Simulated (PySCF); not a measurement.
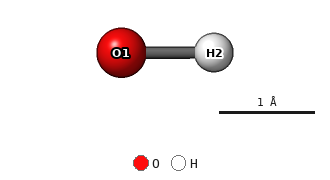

**Figure 1.** The structure as given in the input (ball-and-stick view, seen on its broad side; atoms are numbered from 1 in the order of the input). Bond lengths as drawn: H–O 0.97 Å.

Run report: HO (charge −1), single-point calculation

The run: single-point calculation of HO, charge −1. Method and program: CCSDT/aug-cc-pVTZ, RHF (PySCF 2.14.0).

The geometry is that of the parent species in another charge or spin state. The geometry comes from this level: PBE0-D4/def2-TZVP.

The input (input.py)
```python
from pyscf import gto, scf, cc

mol = gto.Mole()
mol.atom = '''
O    0.415880  -0.133150   0.214550
H   -0.415880   0.133150  -0.214550
'''
mol.charge = -1
mol.verbose = 3
mol.max_memory = 1860
mol.basis = 'aug-cc-pvtz'
mol.spin = 0
mol.build()

mf = scf.RHF(mol)
mf.conv_tol = 1e-10
mf.kernel()
if not mf.converged:
    mf = mf.newton().run(mf.mo_coeff, mf.mo_occ)

mycc = cc.CCSDT(mf, frozen=1)
mycc.kernel()
e_tot = mycc.e_tot
print('E(%s) = %.9f' % ('CCSDT', e_tot))
```

Machine: 1 thread of Arm Neoverse V2, 24 GiB of memory available, shared host.

Launched with:
```bash
OMP_NUM_THREADS=1 python input.py
```

Log
```
converged SCF energy = -75.4117413096213
_make_eris_incore_RCCSDT

WARN: A large `blksize` is being used, which may cause large memory consumption
      for storing contraction intermediates. If memory is sufficient, consider using
      `pyscf.cc.rccsdt_highm.RCCSDT` instead.

WARN: A large `blksize_oovv` is being used, which may cause large memory consumption
      for storing contraction intermediates. If memory is sufficient, consider using
      `pyscf.cc.rccsdt_highm.RCCSDT` instead.

WARN: A large `blksize_oooo` is being used, which may cause large memory consumption
      for storing contraction intermediates. If memory is sufficient, consider using
      `pyscf.cc.rccsdt_highm.RCCSDT` instead.

RCCSDT converged
E(RCCSDT) = -75.70934251455127   E_corr = -0.2976012049299896
E_corr(same-spin) = -0.0660480888312396
E_corr(oppo-spin) = -0.23155311609875
E(CCSDT) = -75.709342515
```

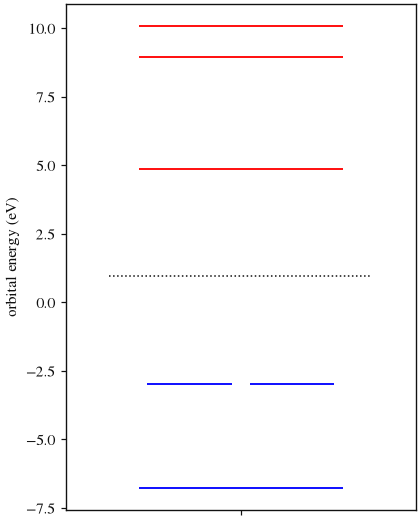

**Figure 2.** Orbital energies near the frontier (SCF reference); the dotted line parts filled from empty levels, and levels within 0.02 eV of each other stand side by side. Highest filled −2.97 eV, lowest empty 4.86 eV, 7.83 eV apart.

Key numbers

| quantity | value |
| --- | --- |
| outcome | converged |
| total energy | −75.709343 hartree |
| SCF energy | −75.411741 hartree |
| correlation energy | −0.297601 hartree |
| basis functions | 69 |
| T1 diagnostic | 0.022 |
| HOMO of the SCF reference | −2.97 eV |
| LUMO of the SCF reference | 4.86 eV |
| wall time | 4.8 min |
| peak memory | 1.7 GiB |

Remarks

The record of the run, not the program, notes: dipole of an ion depends on the origin; large T1 diagnostic.
